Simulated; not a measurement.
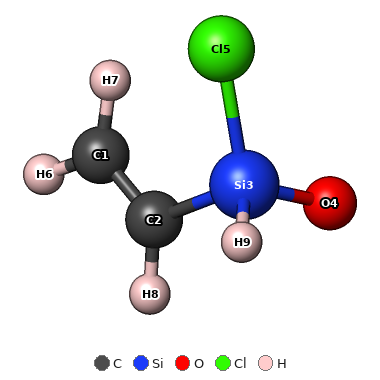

The system is C₂H₄ClOSi, SMILES C=C[SiH]([O])Cl, spin multiplicity 2; the picture shows the reference structure. First axis: dihedral H6–C1–C2–Si3. Second axis: dihedral C1–C2–Si3–O4. Nothing is relaxed (all other coordinates rigid). Grid: 18 × 18 points. Points are written as (first, second). All energies are given in kJ/mol relative to the lowest grid point. Energies and slopes of some neighbouring points disagree (a jump in structure or state, or too coarse a mesh). Computed with an electronic-structure code, UKS SPW92 (LDA)/def2-SVP.

Its coordinates:

```xyz
9

C    -0.2133    1.1763    0.8910
C     0.1357   -0.1103    0.7627
Si    0.1746   -0.9187   -0.9386
O    -1.1666   -1.7838   -0.6728
Cl    0.0374    0.5617   -2.3691
H    -0.1690    1.6925    1.8705
H    -0.5207    1.7778    0.0126
H     0.3731   -0.7542    1.6306
H     1.4373   -1.6875   -1.2039
```

Range: dihedral H6–C1–C2–Si3 from −180 to 160°; dihedral C1–C2–Si3–O4 from −180 to 160°.

> Predict the map.

The lowest grid point is at (−180°, −100°). Some other grid points that lie below all their computed neighbours, which need not make them true minima: (0°, −100°) (0.35 kJ/mol higher); (0°, 100°) (6 kJ/mol higher); (−180°, 100°) (7 kJ/mol higher). The highest grid point, (100°, 0°), lies 234 kJ/mol above the lowest.

```
dihedral C1–C2–Si3–O4 ↓, dihedral H6–C1–C2–Si3 →  −180  −140  −100  −60  −20  20   60  100  140
                                             140    13    85   179  117   19  38  139  199   54
                                             100     7    89   161  113   12  32  132  197   49
                                              60     8    91   183  116   13  34  145  202   50
                                              20    16    94   225  142   29  39  164  223   73
                                             −20    20    73   216  153   43  31  139  219   94
                                             −60     8    51   203  134   32  15  117  177   81
                                            −100     0    48   192  135   24   9  115  160   81
                                            −140     8    52   198  142   33  14  119  183   83
                                            −180    22    72   199  133   34  34  134  200   73
```

The table holds every second grid line.

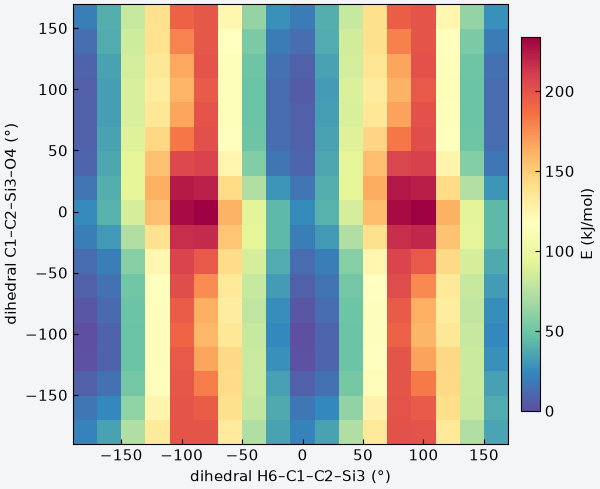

Drawn: one coloured cell a grid point.

Each point was launched as `dft run input.yaml --threads 1 --pin off --max-ram 2560MiB --backend cpu --events-out ev --progress --plain --runs-dir out`. Time for the 324 points that were run: 20 min on 1 thread of Intel(R) Xeon(R) 6975P-C (Granite Rapids), on a shared host.
